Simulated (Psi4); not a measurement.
Single-point calculation, with input and output: BH$_{2}$Br (charge −1)

System: BH$_{2}$Br, charge −1, multiplicity 2, SMILES [BH2-]Br.
Method: MP3/aug-pcseg-1, UHF, sfX2C (Psi4 1.11).

The geometry comes from this level: GFN2-xTB.

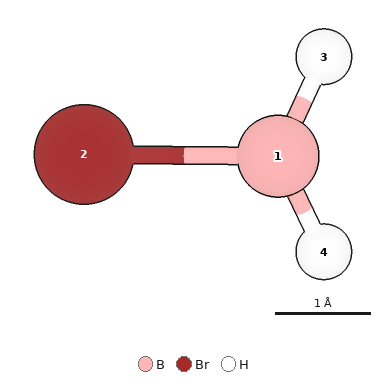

The input geometry (ball-and-stick view, seen on its broad side; atoms are numbered from 1 in the order of the input).

## What the run reported

| quantity | value |
| --- | --- |
| outcome | refused by the program |
| hardware | 1 thread of Intel Xeon @ 3.00GHz (Skylake/Cascade Lake), 12 GiB of memory available, shared host |

Settings chosen away from the usual ones: orbital_optimizer_package set to ooo; num_frozen_uocc set to 2; s_orthogonalization set to canonical. The program refused the input: “RuntimeError: Frozen virtual not implemented in OCC module standard methods”

## Input (bbrh2.py)
```python
import psi4

psi4.set_memory('1600 MB')
psi4.set_num_threads(1)
psi4.set_output_file('bbrh2.out', False)

molecule = psi4.geometry("""
-1 2
B     -0.380570     0.148840     0.001750
Br     1.540060     0.580870     0.661540
H     -0.770230    -0.861690     0.547550
H     -0.389260     0.131980    -1.210840
""")

options = {'reference': 'uhf', 'scf_type': 'pk', 'freeze_core': True, 'mp_type': 'conv', 'orbital_optimizer_package': 'ooo', 'num_frozen_uocc': 2, 's_orthogonalization': 'canonical', 'relativistic': 'x2c'}
psi4.set_options(options)

e_tot = psi4.energy("mp3/aug-pcseg-1")
print('E =', round(e_tot, 9))
for k, v in sorted(psi4.core.scalar_variables().items()):
    print(f'{k:45s} {v:18.10f}')
```

Command:
```bash
python bbrh2.py
```

## What the program printed
```
Psi4 1.11 release

Relativistic analytic gradients are not implemented yet, re-routing to finite differences.

   => Loading Basis Set <=

    Name: AUG-PCSEG-1
    Role: ORBITAL
    Keyword: BASIS

         ---------------------------------------------------------
                                   SCF
                              UHF Reference
                        1 Threads,   1525 MiB Core
         ---------------------------------------------------------

  ==> Geometry <==

    Molecular point group: c1
    Full point group: C1

    Geometry (in Angstrom), charge = -1, multiplicity = 2:

       Center              X                  Y                   Z               Mass
    ------------   -----------------  -----------------  -----------------  -----------------
         B           -1.644181480458    -0.359565760002    -0.559013285484    11.009305360000
         BR           0.276448519542     0.072464239998     0.100776714516    78.918337600000
         H           -2.033841480458    -1.370095760002    -0.013213285484     1.007825032230
         H           -1.652871480458    -0.376425760002    -1.771603285484     1.007825032230

  Running in c1 symmetry.

  Rotational constants: A =      6.63970  B =      0.32503  C =      0.31461 [cm^-1]
  Rotational constants: A = 199053.06643  B =   9744.28701  C =   9431.75210 [MHz]
  Nuclear repulsion =   62.812559328775443

  Charge       = -1
  Multiplicity = 2
  Electrons    = 43
  Nalpha       = 22
  Nbeta        = 21

  ==> Algorithm <==

  SCF Algorithm Type is PK.
  DIIS enabled.
  MOM disabled.
  Fractional occupation disabled.
  Guess Type is SAD.
  Energy threshold   = 1.00e-08
  Density threshold  = 1.00e-08
  Integral threshold = 1.00e-12

  ==> Primary Basis <==

  Basis Set: AUG-PCSEG-1
    Blend: AUG-PCSEG-1
    Number of shells: 33
    Number of basis functions: 77
    Number of Cartesian functions: 82
    Spherical Harmonics?: true
    Max angular momentum: 2

   => Loading Basis Set <=

    Name: (AUG-PCSEG-1 AUX)
    Role: DECON
    Keyword: BASIS_RELATIVISTIC

  ==> Integral Setup <==

  Using in-core PK algorithm.
   Calculation information:
      Number of atoms:                   4
      Number of AO shells:              33
      Number of primitives:             65
      Number of atomic orbitals:        82
      Number of basis functions:        77

      Integral cutoff                 1.00e-12
      Number of threads:                 1

  Performing in-core PK
  Using 9021012 doubles for integral storage.
  We computed 154355 shell quartets total.
  Whereas there are 157641 unique shell quartets.

  ==> DiskJK: Disk-Based J/K Matrices <==

    J tasked:                  Yes
    K tasked:                  Yes
    wK tasked:                  No
    Memory [MiB]:             1144
    Schwarz Cutoff:          1E-12

 OEINTS: Using relativistic (X2C) overlap, kinetic, and potential integrals.
         ------------------------------------------------------------
         Spin-Free X2C Integrals at the One-Electron Level (SFX2C-1e)
         ------------------------------------------------------------

  ==> X2C Options <==

    Computational Basis: AUG-PCSEG-1
    X2C Basis: (AUG-PCSEG-1 AUX)
    The X2C Hamiltonian will be computed in the X2C Basis

    Comparing only 77 out of 147 elements of H_Dirac

    The 1-norm of |H_X2C - H_Dirac| is: 626.792064902388

    WARNING: The X2C and Dirac Hamiltonians have substatially different eigenvalues!
             This is probably caused by the recontraction of the basis set.

    Using canonical orthogonalization.
  Minimum eigenvalue in the overlap matrix is 8.1066513732E-04.
  Reciprocal condition number of the overlap matrix is 1.1530570454E-04.

  ==> Pre-Iterations <==

  SCF Guess: Superposition of Atomic Densities via on-the-fly atomic UHF (no occupation information).

   -------------------------
    Irrep   Nso     Nmo
   -------------------------
     A         77      77
   -------------------------
    Total      77      77
   -------------------------

  ==> Iterations <==

                        Total Energy        Delta E     RMS |[F,P]|

   @UHF iter SAD: -2620.40323608531480   -2.62040e+03   0.00000e+00
   @UHF iter   1: -2622.61061446410940   -2.62261e+03   7.02493e-03 ADIIS+DIIS
   @UHF iter   2: -2622.73195659097019   -1.21342e-01   2.23640e-03 ADIIS+DIIS
   @UHF iter   3: -2622.74508158364324   -1.31250e-02   2.51935e-04 ADIIS+DIIS
   @UHF iter   4: -2622.74578426867993   -7.02685e-04   9.55577e-05 DIIS
   @UHF iter   5: -2622.74593290445637   -1.48636e-04   3.35455e-05 DIIS
   @UHF iter   6: -2622.74595338635618   -2.04819e-05   1.41540e-05 DIIS
   @UHF iter   7: -2622.74595750937260   -4.12302e-06   4.51269e-06 DIIS
   @UHF iter   8: -2622.74595791301863   -4.03646e-07   1.99364e-06 DIIS
   @UHF iter   9: -2622.74595798634982   -7.33312e-08   9.43904e-07 DIIS
   @UHF iter  10: -2622.74595800469569   -1.83459e-08   3.34070e-07 DIIS
   @UHF iter  11: -2622.74595800691486   -2.21917e-09   1.29431e-07 DIIS
   @UHF iter  12: -2622.74595800725001   -3.35149e-10   6.40869e-08 DIIS
   @UHF iter  13: -2622.74595800732732   -7.73070e-11   2.39309e-08 DIIS
   @UHF iter  14: -2622.74595800734505   -1.77351e-11   1.16561e-08 DIIS
   @UHF iter  15: -2622.74595800736597   -2.09184e-11   5.07513e-09 Converged
  Energy and wave function converged.

  ==> Post-Iterations <==

   @Spin Contamination Metric:   6.534328514E-03
   @S^2 Expected:                7.500000000E-01
   @S^2 Observed:                7.565343285E-01
   @S   Expected:                5.000000000E-01
   @S   Observed:                5.000000000E-01

    Orbital Energies [Eh]
    ---------------------

    Alpha Occupied:

       1A   -496.276635     2A    -66.793940     3A    -59.082271
       4A    -59.081837     5A    -59.081656     6A     -9.826177
       7A     -7.401412     8A     -7.351308     9A     -7.347631
      10A     -7.347024    11A     -2.951831    12A     -2.950019
      13A     -2.949506    14A     -2.945271    15A     -2.945259
      16A     -0.796306    17A     -0.475823    18A     -0.289802
      19A     -0.253559    20A     -0.221840    21A     -0.188619
      22A     -0.066312

    Alpha Virtual:

      23A      0.146573    24A      0.152874    25A      0.163405
      26A      0.172042    27A      0.197048    28A      0.232383
      29A      0.277498    30A      0.287229    31A      0.289248
      32A      0.333820    33A      0.350029    34A      0.358166
      35A      0.399468    36A      0.403633    37A      0.407308
      38A      0.427366    39A      0.436928    40A      0.456468
      41A      0.469100    42A      0.477940    43A      0.491770
      44A      0.496184    45A      0.540823    46A      0.557681
      47A      0.572120    48A      0.573199    49A      0.586478
      50A      0.623337    51A      0.634905    52A      0.836607
      53A      0.848715    54A      0.883941    55A      0.984750
      56A      1.110087    57A      1.110095    58A      1.117040
      59A      1.131950    60A      1.144868    61A      1.223815
      62A      1.272052    63A      1.312838    64A      1.341229
      65A      1.365663    66A      1.564691    67A      1.895443
      68A      1.914180    69A      2.133740    70A      2.203004
      71A      2.339053    72A      2.571826    73A      2.671284
      74A      2.803768    75A      2.922329    76A      3.497710
      77A      3.665685

    Beta Occupied:

       1A   -496.276530     2A    -66.793837     3A    -59.082350
       4A    -59.081608     5A    -59.081405     6A     -9.825927
       7A     -7.385170     8A     -7.351637     9A     -7.346910
      10A     -7.346568    11A     -2.951820    12A     -2.949622
      13A     -2.949577    14A     -2.944901    15A     -2.944898
      16A     -0.791616    17A     -0.433557    18A     -0.281299
      19A     -0.242787    20A     -0.205788    21A     -0.187075

    Beta Virtual:

      22A      0.147124    23A      0.153302    24A      0.163814
      25A      0.168773    26A      0.197522    27A      0.229299
      28A      0.277054    29A      0.287947    30A      0.292682
      31A      0.323352    32A      0.339181    33A      0.360889
      34A      0.371190    35A      0.405766    36A      0.409049
      37A      0.423656    38A      0.430371    39A      0.451825
      40A      0.471246    41A      0.475407    42A      0.495970
      43A      0.496276    44A      0.499610    45A      0.554590
      46A      0.561492    47A      0.574272    48A      0.586514
      49A      0.599418    50A      0.634771    51A      0.656471
      52A      0.859789    53A      0.892615    54A      0.903945
      55A      1.001877    56A      1.110716    57A      1.115590
      58A      1.122080    59A      1.134256    60A      1.151010
      61A      1.231516    62A      1.276221    63A      1.315207
      64A      1.354372    65A      1.377353    66A      1.575759
      67A      1.920539    68A      1.952071    69A      2.185345
      70A      2.214738    71A      2.357026    72A      2.581754
      73A      2.680538    74A      2.815524    75A      2.928851
      76A      3.504490    77A      3.672333

    Final Occupation by Irrep:
              A
    DOCC [    21 ]
    SOCC [     1 ]
    NA   [    22 ]
    NB   [    21 ]

  @UHF Final Energy: -2622.74595800736142

   => Energetics <=

    Nuclear Repulsion Energy =             62.8125593287754427
    One-Electron Energy =               -3778.0381114121364590
    Two-Electron Energy =                1092.4795940759995574
    Total Energy =                      -2622.7459580073614234

  UHF NO Occupations:
  HONO-2 :   20  A 1.9994434
  HONO-1 :   21  A 1.9981934
  HONO-0 :   22  A 1.0000000
  LUNO+0 :   23  A 0.0018066
  LUNO+1 :   24  A 0.0005566
  LUNO+2 :   25  A 0.0004859
  LUNO+3 :   26  A 0.0004063

Computation Completed

Properties will be evaluated at   0.000000,   0.000000,   0.000000 [a0]

Properties computed using the SCF density matrix

 Multipole Moments:

 ------------------------------------------------------------------------------------
     Multipole            Electronic (a.u.)      Nuclear  (a.u.)        Total (a.u.)
 ------------------------------------------------------------------------------------

 L = 1.  Multiply by 2.5417464519 to convert [e a0] to [Debye]
 Dipole X            :          5.8563866           -4.2177217            1.6386649
 Dipole Y            :          2.0809535           -1.9050365            0.1759170
 Dipole Z            :          2.4433457           -1.9893109            0.4540348
 Magnitude           :                                                    1.7094786

 ------------------------------------------------------------------------------------

	total time  =          2 seconds =       0.03 minutes
   => Loading Basis Set <=

    Name: (AUG-PCSEG-1 AUX)
    Role: DECON
    Keyword: BASIS_RELATIVISTIC

 MINTS: Wrapper to libmints.

   Calculation information:
      Number of threads:                 1
      Number of atoms:                   4
      Number of AO shells:              33
      Number of SO shells:              33
      Number of primitives:             65
      Number of atomic orbitals:        82
      Number of basis functions:        77

      Number of irreps:                  1
      Integral cutoff                 1.00e-12
      Number of functions per irrep: [  77 ]

 OEINTS: Overlap, kinetic, potential, dipole, and quadrupole integrals
         stored in file 35.

      Computing two-electron integrals...done
      Computed 4178541 non-zero two-electron integrals.
        Stored in file 33.

  Module OCC Options:
  ----------------------------------------------------------------------------
  ACTIVE                        => (empty)
  BASIS_RELATIVISTIC            => (empty)
  BENCH                         => (empty)
  CACHELEVEL                    => (empty)
  CCL_ENERGY                    => (empty)
  CC_MAXITER                    => (empty)
  CC_TYPE                       => (empty)
  CEPA_OS_SCALE                 => (empty)
  CEPA_SOS_SCALE                => (empty)
  CEPA_SS_SCALE                 => (empty)
  CEPA_TYPE                     => (empty)
  CI_TYPE                       => (empty)
  CUBEPROP_BASIS_FUNCTIONS      => (empty)
  CUBEPROP_FILEPATH             => (empty)
  CUBEPROP_ISOCONTOUR_THRESHOLD => (empty)
  CUBEPROP_ORBITALS             => (empty)
  CUBEPROP_TASKS                => (empty)
  CUBIC_BASIS_TOLERANCE         => (empty)
  CUBIC_BLOCK_MAX_POINTS        => (empty)
  CUBIC_GRID_OVERAGE            => (empty)
  CUBIC_GRID_SPACING            => (empty)
  CUTOFF                        => (empty)
  DDX                           => (empty)
  DEBUG                         => (empty)
  DERTYPE                       => (empty)
  DF_BASIS_CC                   => (empty)
  DIE_IF_NOT_CONVERGED          => (empty)
  DIIS_MAX_VECS                 => (empty)
  DIIS_MIN_VECS                 => (empty)
  DKH_ORDER                     => (empty)
  DOCC                          => (empty)
  DO_DIIS                       => (empty)
  DO_LEVEL_SHIFT                => (empty)
  DO_SCS                        => (empty)
  DO_SOS                        => (empty)
  E3_SCALE                      => (empty)
  EA_POLES                      => (empty)
  EKT_EA                        => (empty)
  EKT_IP                        => (empty)
  EP_EA_POLES                   => (empty)
  EP_IP_POLES                   => (empty)
  EP_MAXITER                    => (empty)
  EXTERNAL_POTENTIAL_SYMMETRY   => (empty)
  E_CONVERGENCE                 => 1e-06           !
  FREEZE_CORE                   => 1               !
  FREEZE_CORE_POLICY            => (empty)
  FROZEN_DOCC                   => (empty)
  FROZEN_UOCC                   => (empty)
  INTEGRAL_PACKAGE              => (empty)
  IP_POLES                      => (empty)
  LEVEL_SHIFT                   => (empty)
  LITERAL_CFOUR                 => (empty)
  LS_THC_BASIS_TOLERANCE        => (empty)
  LS_THC_DF                     => (empty)
  LS_THC_PRUNING_SCHEME         => (empty)
  LS_THC_RADIAL_POINTS          => (empty)
  LS_THC_SPHERICAL_POINTS       => (empty)
  LS_THC_S_EPSILON              => (empty)
  LS_THC_WEIGHTS_TOLERANCE      => (empty)
  MAT_NUM_COLUMN_PRINT          => (empty)
  MAX_MOGRAD_CONVERGENCE        => (empty)
  MAX_RADIAL_MOMENT             => (empty)
  MBIS_D_CONVERGENCE            => (empty)
  MBIS_MAXITER                  => (empty)
  MBIS_PRUNING_SCHEME           => (empty)
  MBIS_RADIAL_POINTS            => (empty)
  MBIS_SPHERICAL_POINTS         => (empty)
  MOGRAD_DAMPING                => (empty)
  MOLDEN_WITH_VIRTUAL           => (empty)
  MO_MAXITER                    => (empty)
  MO_READ                       => (empty)
  MO_STEP_MAX                   => (empty)
  MO_WRITE                      => (empty)
  MP2_OS_SCALE                  => (empty)
  MP2_SOS_SCALE                 => (empty)
  MP2_SOS_SCALE2                => (empty)
  MP2_SS_SCALE                  => (empty)
  MP2_TYPE                      => (empty)
  MP_TYPE                       => CONV            !
  NAT_ORBS                      => (empty)
  NUM_FROZEN_DOCC               => (empty)
  NUM_FROZEN_UOCC               => 2               !
  NUM_GPUS                      => (empty)
  OCC_ORBS_PRINT                => (empty)
  OEPROP                        => (empty)
  OPT_METHOD                    => (empty)
  ORBITAL_OPTIMIZER_PACKAGE     => OOO             !
  ORB_OPT                       => FALSE           !
  ORB_RESP_SOLVER               => (empty)
  ORTH_TYPE                     => (empty)
  OS_SCALE                      => (empty)
  PARENT_SYMMETRY               => (empty)
  PCG_BETA_TYPE                 => (empty)
  PCG_CONVERGENCE               => (empty)
  PCG_MAXITER                   => (empty)
  PCM                           => (empty)
  PE                            => (empty)
  PRINT                         => (empty)
  PRINT_NOONS                   => (empty)
  PROPERTIES                    => (empty)
  PROPERTIES_ORIGIN             => (empty)
  PUREAM                        => (empty)
  QC_MODULE                     => (empty)
  RAS1                          => (empty)
  RAS2                          => (empty)
  RAS3                          => (empty)
  RAS4                          => (empty)
  RELATIVISTIC                  => X2C             !
  RELAXED                       => (empty)
  REMP_A                        => (empty)
  RESTRICTED_DOCC               => (empty)
  RESTRICTED_UOCC               => (empty)
  RMS_MOGRAD_CONVERGENCE        => (empty)
  R_CONVERGENCE                 => (empty)
  SCF_TYPE                      => PK              !
  SCREENING                     => (empty)
  SCS_TYPE                      => (empty)
  SOCC                          => (empty)
  SOS_TYPE                      => (empty)
  SPIN_SCALE_TYPE               => NONE            !
  SS_SCALE                      => (empty)
  SYMMETRIZE                    => (empty)
  TPDM_ABCD_TYPE                => (empty)
  WFN                           => (empty)
  WFN_TYPE                      => OMP3            !
  WRITER_FILE_LABEL             => (empty)
  ZORA_BASIS_TOLERANCE          => (empty)
  ZORA_NR_DEBUG                 => (empty)
  ZORA_PRUNING_SCHEME           => (empty)
  ZORA_RADIAL_POINTS            => (empty)
  ZORA_SPHERICAL_POINTS         => (empty)

 ==============================================================================
 ==============================================================================
 ==============================================================================

                             MP3

 ==============================================================================
 ==============================================================================
 ==============================================================================

	MO spaces per irreps...

	IRREP   FC   AOCC  BOCC  AVIR    BVIR  FV
	==========================================
	   A    10    12    11    53     54     2
	==========================================
```

Time and hardware: the Psi4 run behind this (4 atoms in its input) lasted 3.9 s of wall time on one thread of Intel Xeon Platinum 8223CL (Skylake/Cascade Lake). The machine was shared, so the time is rough.
